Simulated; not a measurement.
# Geometry relaxation of C2H9B2N (part 1 of 3)

C2H9B2N, computed with RKS B3LYP-D4/6-31G.

It belongs to a series of runs on one base structure; here: end point B relaxed. Figures and captions count atoms from 1; the log counts them from 0 in places.

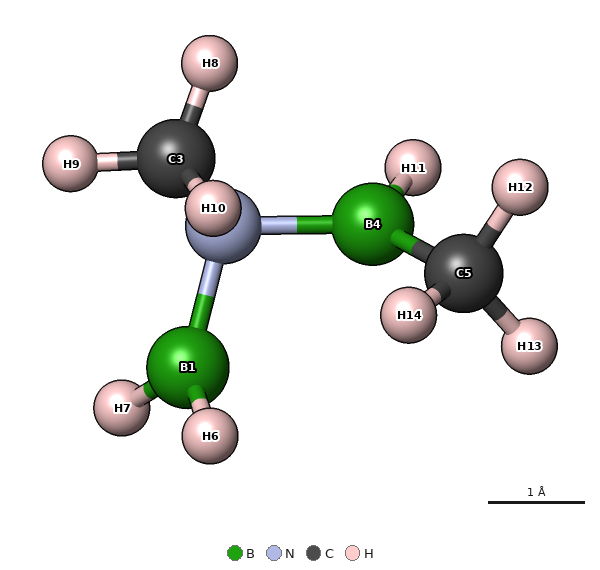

*The structure as given in the input (ball-and-stick view, seen at a tilt; atoms are numbered from 1 in the order of the input).*

Bond lengths as drawn: B–C 1.55 Å, B–H 1.17 to 1.23 Å, B–N 1.53 to 1.57 Å, C–H 1.06 to 1.14 Å and C–N 1.49 Å.

## Input file
```yaml
crystal:
  periodic: [false, false, false]
  atoms:
    - { symbol: B, position_ang: [0.0722, 1.378, 1.0968] }
    - { symbol: "N", position_ang: [-0.8254, 0.2496, 0.5746] }
    - { symbol: C, position_ang: [-1.3957, 0.5458, -0.7715] }
    - { symbol: B, position_ang: [0.0975, -1.0194, 0.5642] }
    - { symbol: C, position_ang: [1.3221, -1.2116, -0.365] }
    - { symbol: H, position_ang: [0.961, 1.8212, 0.4717] }
    - { symbol: H, position_ang: [-0.2277, 1.9476, 2.1108] }
    - { symbol: H, position_ang: [-1.9358, -0.2943, -1.1268] }
    - { symbol: H, position_ang: [-2.0352, 1.4429, -0.6661] }
    - { symbol: H, position_ang: [-0.5569, 0.7542, -1.4762] }
    - { symbol: H, position_ang: [-0.3154, -1.9322, 1.2764] }
    - { symbol: H, position_ang: [1.07828, -2.09748, -1.04035] }
    - { symbol: H, position_ang: [2.21964, -1.43871, 0.27907] }
    - { symbol: H, position_ang: [1.4786, -0.31179, -0.93615] }
basis:
  gaussian: { orbitals: "6-31G" }
hamiltonian:
  xc: b3lyp
  dispersion: d4
relax:
  f_tol: 0.015
  max_steps: 40
output:
  orbitals: {}
```

Hardware: 1 thread of AMD EPYC (Zen 3), 32 GiB of memory available, shared host.

Launch command:
```bash
dft run input.yaml --threads 1 --pin off --max-ram 2048MiB --backend cpu --events-out ev --progress --plain --runs-dir out
```

## The program's output
```
The last accepted step is kept in [file] (removed where the run ends without a failure and the disk answers)
Engine: dft, x86_64-unknown-linux-gnu
Functional definition: B3LYP
  parameter a0 = 0.2
  parameter ax = 0.72
  parameter ac = 0.81
  exchange = (1 - a0 - ax)*slater_x + ax*b88_x + a0*exact_x
  correlation = (1 - ac)*vwn_rpa_c + ac*lyp_c
992 factors; integrals over basis functions are off by at most 2.0e-4 eV
mean field evaluation 1: about -5053.5352 eV, gradient 5.8e1 eV
mean field evaluation 2: about -5027.1988 eV, gradient 1.0e2 eV
mean field evaluation 4: about -5061.1368 eV, gradient 8.2e0 eV
mean field evaluation 8: about -5061.3208 eV, gradient 1.3e-1 eV
mean field evaluation 16: about -5061.3209 eV, gradient 4.7e-5 eV
mean field -5061.32087693 eV, -186.0001115405 hartree, gradient 4.7e-5 eV, S^2 0.000000; 0 other end points of the search recorded, 0 dependent functions left out
the calculation of the forces begins
reference -5061.32111531 eV, -186.0001203009 hartree; 19, 19 occupied and 44, 44 virtual orbitals, 992 factors
relax step   1: F+E_penalty+E_count = -5061.73007060 eV  Δ(F+E_penalty+E_count) = +0.000e0 eV  max|allowed force component| = 2.337e0 eV/Å  Δτ_max = 0.0000 Å  (26 SCF iters, accepted)
these checks for a lower state are left out or cut short: starts, cluster_reference, orbital_swaps, neighbouring_geometries, increment
992 factors; integrals over basis functions are off by at most 2.3e-4 eV
mean field -5061.71760911 eV, -186.0146911794 hartree, gradient 4.6e-5 eV, S^2 0.000000; 0 other end points of the search recorded, 0 dependent functions left out
[... from here on the field's lines of each further geometry are left out, up to the last ...]
relax step   2: F+E_penalty+E_count = -5062.12606591 eV  Δ(F+E_penalty+E_count) = -3.960e-1 eV  max|allowed force component| = 1.554e0 eV/Å  Δτ_max = 0.1950 Å  (30 SCF iters, accepted)
relax step   3: F+E_penalty+E_count = -5062.47663904 eV  Δ(F+E_penalty+E_count) = -3.506e-1 eV  max|allowed force component| = 8.634e-1 eV/Å  Δτ_max = 0.1986 Å  (28 SCF iters, accepted)
relax step   4: F+E_penalty+E_count = -5062.79205393 eV  Δ(F+E_penalty+E_count) = -3.154e-1 eV  max|allowed force component| = 1.128e0 eV/Å  Δτ_max = 0.1950 Å  (26 SCF iters, accepted)
relax step   5: F+E_penalty+E_count = -5063.10548018 eV  Δ(F+E_penalty+E_count) = -3.134e-1 eV  max|allowed force component| = 1.062e0 eV/Å  Δτ_max = 0.1907 Å  (26 SCF iters, accepted)
relax step   6: F+E_penalty+E_count = -5063.39363936 eV  Δ(F+E_penalty+E_count) = -2.882e-1 eV  max|allowed force component| = 8.917e-1 eV/Å  Δτ_max = 0.2000 Å  (26 SCF iters, accepted)
relax step   7: F+E_penalty+E_count = -5063.64489735 eV  Δ(F+E_penalty+E_count) = -2.513e-1 eV  max|allowed force component| = 8.180e-1 eV/Å  Δτ_max = 0.2000 Å  (26 SCF iters, accepted)
relax step   8: F+E_penalty+E_count = -5063.86185337 eV  Δ(F+E_penalty+E_count) = -2.170e-1 eV  max|allowed force component| = 7.149e-1 eV/Å  Δτ_max = 0.2000 Å  (25 SCF iters, accepted)
relax step   9: F+E_penalty+E_count = -5064.04384824 eV  Δ(F+E_penalty+E_count) = -1.820e-1 eV  max|allowed force component| = 5.597e-1 eV/Å  Δτ_max = 0.2000 Å  (26 SCF iters, accepted)
relax step  10: F+E_penalty+E_count = -5064.18990875 eV  Δ(F+E_penalty+E_count) = -1.461e-1 eV  max|allowed force component| = 4.089e-1 eV/Å  Δτ_max = 0.2000 Å  (25 SCF iters, accepted)
relax step  11: F+E_penalty+E_count = -5064.29685428 eV  Δ(F+E_penalty+E_count) = -1.069e-1 eV  max|allowed force component| = 3.339e-1 eV/Å  Δτ_max = 0.2000 Å  (27 SCF iters, accepted)
relax step  12: F+E_penalty+E_count = -5064.38216952 eV  Δ(F+E_penalty+E_count) = -8.532e-2 eV  max|allowed force component| = 2.252e-1 eV/Å  Δτ_max = 0.2000 Å  (26 SCF iters, accepted)
relax step  13: F+E_penalty+E_count = -5064.43958115 eV  Δ(F+E_penalty+E_count) = -5.741e-2 eV  max|allowed force component| = 1.750e-1 eV/Å  Δτ_max = 0.2000 Å  (26 SCF iters, accepted)
relax step  14: F+E_penalty+E_count = -5064.47881654 eV  Δ(F+E_penalty+E_count) = -3.924e-2 eV  max|allowed force component| = 1.458e-1 eV/Å  Δτ_max = 0.2000 Å  (26 SCF iters, accepted)
relax step  15: F+E_penalty+E_count = -5064.48390881 eV  Δ(F+E_penalty+E_count) = -5.092e-3 eV  max|allowed force component| = 4.494e-1 eV/Å  Δτ_max = 0.2000 Å  (26 SCF iters, accepted)
relax step  16: F+E_penalty+E_count = -5064.49855274 eV  Δ(F+E_penalty+E_count) = -1.464e-2 eV  max|allowed force component| = 2.734e-2 eV/Å  Δτ_max = 0.0413 Å  (23 SCF iters, accepted)
relax step  17: F+E_penalty+E_count = -5064.49914914 eV  Δ(F+E_penalty+E_count) = -5.964e-4 eV  max|allowed force component| = 1.367e-2 eV/Å  Δτ_max = 0.0307 Å  (23 SCF iters, accepted)
relax step  18: F+E_penalty+E_count = -5064.49938858 eV  Δ(F+E_penalty+E_count) = -2.394e-4 eV  max|allowed force component| = 3.131e-2 eV/Å  Δτ_max = 0.0437 Å  (23 SCF iters, accepted)
relax step  19: F+E_penalty+E_count = -5064.49937137 eV  Δ(F+E_penalty+E_count) = +1.721e-5 eV  max|allowed force component| = 4.729e-2 eV/Å  Δτ_max = 0.0159 Å  (24 SCF iters, rejected (line search))
relax step  20: F+E_penalty+E_count = -5064.49957456 eV  Δ(F+E_penalty+E_count) = -1.860e-4 eV  max|allowed force component| = 1.569e-2 eV/Å  Δτ_max = 0.0077 Å  (21 SCF iters, accepted)
relax step  21: F+E_penalty+E_count = -5064.49981170 eV  Δ(F+E_penalty+E_count) = -2.371e-4 eV  max|allowed force component| = 1.135e-2 eV/Å  Δτ_max = 0.0321 Å  (23 SCF iters, accepted)
relax step  22: F+E_penalty+E_count = -5064.49815280 eV  Δ(F+E_penalty+E_count) = +1.659e-3 eV  max|allowed force component| = 2.103e-1 eV/Å  Δτ_max = 0.1209 Å  (23 SCF iters, rejected (line search))
relax step  23: F+E_penalty+E_count = -5064.50005429 eV  Δ(F+E_penalty+E_count) = -2.426e-4 eV  max|allowed force component| = 1.930e-2 eV/Å  Δτ_max = 0.0329 Å  (23 SCF iters, accepted)
relax step  24: F+E_penalty+E_count = -5064.49993955 eV  Δ(F+E_penalty+E_count) = +1.147e-4 eV  max|allowed force component| = 1.038e-1 eV/Å  Δτ_max = 0.0732 Å  (23 SCF iters, rejected (line search))
relax step  25: F+E_penalty+E_count = -5064.50031464 eV  Δ(F+E_penalty+E_count) = -2.604e-4 eV  max|allowed force component| = 1.841e-2 eV/Å  Δτ_max = 0.0357 Å  (23 SCF iters, accepted)
relax step  26: F+E_penalty+E_count = -5064.50001736 eV  Δ(F+E_penalty+E_count) = +2.973e-4 eV  max|allowed force component| = 8.230e-2 eV/Å  Δτ_max = 0.0366 Å  (23 SCF iters, rejected (line search))
relax step  27: F+E_penalty+E_count = -5064.50043920 eV  Δ(F+E_penalty+E_count) = -1.246e-4 eV  max|allowed force component| = 1.843e-2 eV/Å  Δτ_max = 0.0179 Å  (24 SCF iters, accepted)
relax step  28: F+E_penalty+E_count = -5064.50055093 eV  Δ(F+E_penalty+E_count) = -1.117e-4 eV  max|allowed force component| = 2.226e-2 eV/Å  Δτ_max = 0.0185 Å  (24 SCF iters, accepted)
relax step  29: F+E_penalty+E_count = -5064.50067641 eV  Δ(F+E_penalty+E_count) = -1.255e-4 eV  max|allowed force component| = 2.856e-2 eV/Å  Δτ_max = 0.0274 Å  (23 SCF iters, accepted)
relax step  30: F+E_penalty+E_count = -5064.50076027 eV  Δ(F+E_penalty+E_count) = -8.386e-5 eV  max|allowed force component| = 5.169e-2 eV/Å  Δτ_max = 0.0291 Å  (23 SCF iters, accepted)
relax step  31: F+E_penalty+E_count = -5064.50082174 eV  Δ(F+E_penalty+E_count) = -6.147e-5 eV  max|allowed force component| = 4.056e-2 eV/Å  Δτ_max = 0.0029 Å  (18 SCF iters, accepted)
relax step  32: F+E_penalty+E_count = -5064.50095321 eV  Δ(F+E_penalty+E_count) = -1.315e-4 eV  max|allowed force component| = 8.701e-3 eV/Å  Δτ_max = 0.0132 Å  (21 SCF iters, accepted)
relax step  33: F+E_penalty+E_count = -5064.50103839 eV  Δ(F+E_penalty+E_count) = -8.518e-5 eV  max|allowed force component| = 1.714e-2 eV/Å  Δτ_max = 0.0321 Å  (23 SCF iters, accepted)
relax step  34: F+E_penalty+E_count = -5064.50102801 eV  Δ(F+E_penalty+E_count) = +1.037e-5 eV  max|allowed force component| = 5.152e-2 eV/Å  Δτ_max = 0.0406 Å  (23 SCF iters, rejected (line search))
the calculation of the forces begins
reference -5064.10359051 eV, -186.1023743787 hartree; 19, 19 occupied and 44, 44 virtual orbitals, 992 factors
relax step  35: F+E_penalty+E_count = -5064.50111084 eV  Δ(F+E_penalty+E_count) = -7.245e-5 eV  max|allowed force component| = 1.124e-2 eV/Å  Δτ_max = 0.0201 Å  (23 SCF iters, accepted)
992 factors; integrals over basis functions are off by at most 2.0e-4 eV
mean field evaluation 224: about -5064.1034 eV, gradient 2.9e-2 eV
```

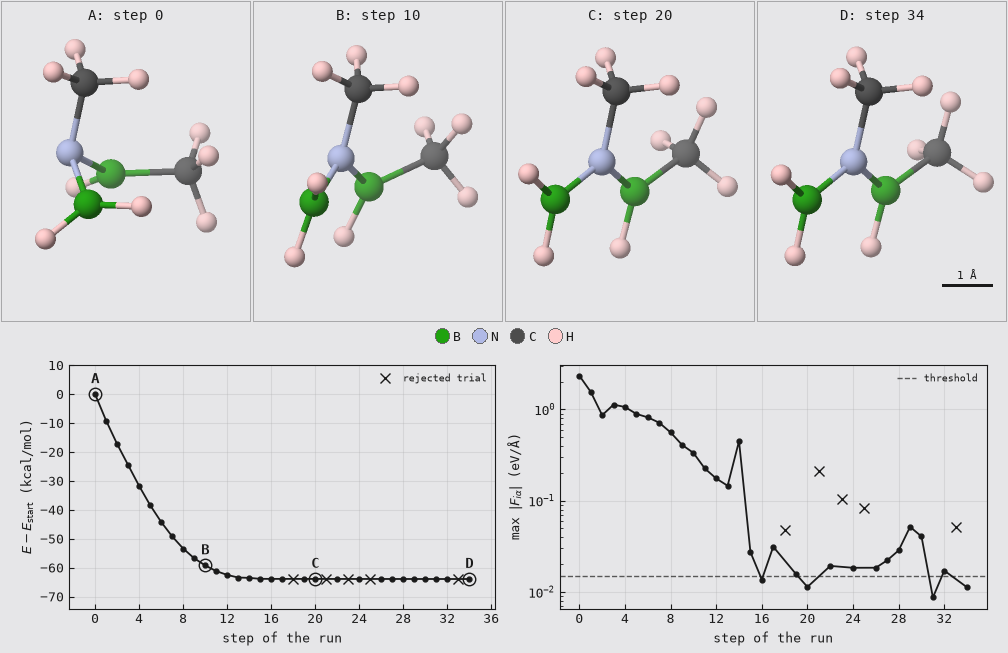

*Frames of the relaxation (ball-and-stick view, seen at a tilt) above the curves, on which the letters mark them (the first geometry is step 0 here and step 1 in the log).*

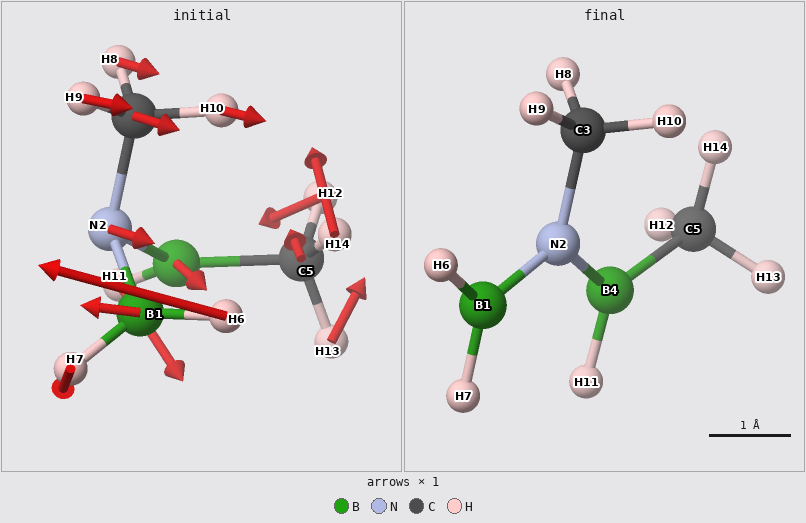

*Before (left) and after (right) the relaxation, at one scale (ball-and-stick view, seen at a tilt). The red arrows give the displacements, at true length.*

H6 moves most after the best rigid fit: 2.45 Å. Largest moves by element: H 2.45 Å, B 0.75 Å, N 0.65 Å, C 0.65 Å. Distances before and after: N2–B4 1.569 → 1.446 Å, B1–N2 1.534 → 1.428 Å, C5–H12 1.140 → 1.102 Å, C3–H8 1.060 → 1.094 Å. Among the angles that change: B1–N2–B4 104.7° → 120.6°, C3–N2–B4 112.3° → 119.7°, B1–N2–C3 112.6° → 119.7°. The energy falls by 63.9 kcal/mol in 34 geometry steps. Largest force component: 2.3 eV/Å at the start, 0.011 eV/Å at the end. The line search rejected the trial steps at points 18, 21, 23, 25, 33 (counted from 0) and went back. (Atoms are counted from 1 in the order of the input.)

```
mean field -5064.10336228 eV, -186.1023659912 hartree, gradient 5.0e-5 eV, S^2 0.000000; 1 other end points of the search recorded, 0 dependent functions left out
the calculation of the forces begins
reference -5064.10359051 eV, -186.1023743787 hartree; 19, 19 occupied and 44, 44 virtual orbitals, 992 factors
Total energy: -5064.50133908 eV, -186.1169913688 hartree
Atom 0 at    -0.611489     1.394613     1.437395 Å, force    -0.000914     0.000779     0.001066 eV/Å
Atom 1 at    -0.267055     0.517926     0.364550 Å, force    -0.004130     0.004583    -0.002683 eV/Å
Atom 2 at    -0.740238     0.819574    -1.013799 Å, force     0.000574     0.000822     0.002072 eV/Å
Atom 3 at     0.536607    -0.659835     0.604436 Å, force     0.010499    -0.009323     0.006794 eV/Å
Atom 4 at     0.962528    -1.681470    -0.507359 Å, force     0.003607    -0.004595     0.006408 eV/Å
Atom 5 at    -1.277535     2.363321     1.217495 Å, force     0.001012    -0.001029    -0.000273 eV/Å
Atom 6 at    -0.230629     1.149369     2.538311 Å, force    -0.000254    -0.000065    -0.000684 eV/Å
Atom 7 at    -1.356628     0.002080    -1.400371 Å, force    -0.000893    -0.000334    -0.000477 eV/Å
Atom 8 at    -1.336729     1.733162    -1.005835 Å, force    -0.000504     0.000619    -0.000099 eV/Å
Atom 9 at     0.106294     0.960207    -1.693111 Å, force     0.000921    -0.000430    -0.000788 eV/Å
Atom 10 at     0.881142    -0.845705     1.733802 Å, force    -0.004349     0.002757    -0.006442 eV/Å
Atom 11 at     0.556432    -2.675059    -0.259670 Å, force     0.004071     0.007593    -0.005114 eV/Å
Atom 12 at     2.055861    -1.806618    -0.493781 Å, force    -0.011235     0.001467    -0.003407 eV/Å
Atom 13 at     0.658658    -1.437745    -1.530589 Å, force     0.001597    -0.002845     0.003626 eV/Å
Dipole moment:    -0.031349    -0.076317    -0.377042 e Å
```

## Trajectory as extended XYZ (Å, eV, eV/Å), 34 of the 35 frames kept, from step=1 to step=35
```
14
Properties=species:S:1:pos:R:3:forces:R:3 step=1 energy=-5061.73007
B     0.0722    1.3780    1.0968   -2.2022  -0.3626  -0.0596
N    -0.8254    0.2496    0.5746    2.3362  -0.3565   1.2723
C    -1.3957    0.5458   -0.7715    1.6984   1.4243   0.1409
B     0.0975   -1.0194    0.5642   -2.3369  -0.0177   0.6064
C     1.3221   -1.2116   -0.3650   -0.1487  -0.8900   0.2861
H     0.9610    1.8212    0.4717    0.5850   0.1527  -0.5616
H    -0.2277    1.9476    2.1108    0.2670  -0.3660   0.1857
H    -1.9358   -0.2943   -1.1268   -0.8466  -0.7804  -0.3516
H    -2.0352    1.4429   -0.6661    0.1073  -0.5190  -0.3584
H    -0.5569    0.7542   -1.4762   -0.5948   0.1917  -0.2777
H    -0.3154   -1.9322    1.2764    0.5320   0.4602  -0.1584
H     1.0783   -2.0975   -1.0404    0.6613   0.8657   0.6677
H     2.2196   -1.4387    0.2791   -0.5783  -0.0521  -0.7907
H     1.4786   -0.3118   -0.9362    0.5203   0.2495  -0.6011
14
Properties=species:S:1:pos:R:3:forces:R:3 step=2 energy=-5062.12607
B    -0.0187    1.4575    1.0761   -0.1778  -1.5541   1.4381
N    -0.7929    0.2635    0.5809    1.0942   0.2697  -0.2279
C    -1.3392    0.5525   -0.7908    0.4686   0.4700  -0.3650
B     0.0250   -1.0380    0.5645   -0.5484   0.8529   1.2120
C     1.2753   -1.2088   -0.3593   -0.2063  -0.6035  -0.4656
H     0.9217    1.8640    0.4558   -0.3980   0.6176  -0.4929
H    -0.1544    1.8281    2.2463    0.0652  -0.1968  -0.7774
H    -1.9127   -0.3021   -1.1291   -0.2552  -0.2075  -0.1601
H    -2.0176    1.4117   -0.7139   -0.0114  -0.1805  -0.0992
H    -0.5764    0.7954   -1.5645   -0.1257  -0.0833   0.2328
H    -0.2620   -1.8953    1.3842    0.1408   0.3159  -0.3245
H     1.1130   -2.0894   -1.0206    0.2069   0.2571   0.1089
H     2.1691   -1.4654    0.2429   -0.2822   0.0542  -0.0319
H     1.5070   -0.3399   -0.9811    0.0295  -0.0117  -0.0473
14
Properties=species:S:1:pos:R:3:forces:R:3 step=3 energy=-5062.47664
B    -0.0296    1.4328    1.1315    0.0211  -0.4636   0.7526
N    -0.7575    0.2674    0.5826    0.7938   0.4085  -0.6446
C    -1.2769    0.5569   -0.8067    0.0580   0.0748  -0.4084
B     0.0219   -1.0216    0.6091   -0.2287   0.4695   0.7049
C     1.2307   -1.2292   -0.3757   -0.1676  -0.3506  -0.4867
H     0.7892    2.0061    0.4145   -0.8634   0.2148   0.1616
H    -0.1366    1.7512    2.3175    0.3061  -0.4060  -0.6945
H    -1.8556   -0.3055   -1.1531    0.0617  -0.0107  -0.0315
H    -1.9804    1.3933   -0.7483    0.0351  -0.0197   0.0598
H    -0.5272    0.8140   -1.5830    0.0310  -0.1300   0.3702
H    -0.2304   -1.8548    1.4495    0.1646   0.2697  -0.0611
H     1.0804   -2.1159   -1.0125   -0.0143  -0.0062  -0.0734
H     2.1352   -1.4805    0.1976   -0.0501   0.0490   0.2113
H     1.4740   -0.3802   -1.0317   -0.1472  -0.0995   0.1398
```

Timing: the B3LYP-D4/6-31G relaxation behind this (14 atoms in its input) needed 2.5 min on one thread of AMD EPYC 7R43 (Zen 3). The machine was shared, so the time is rough. The program was a development build.
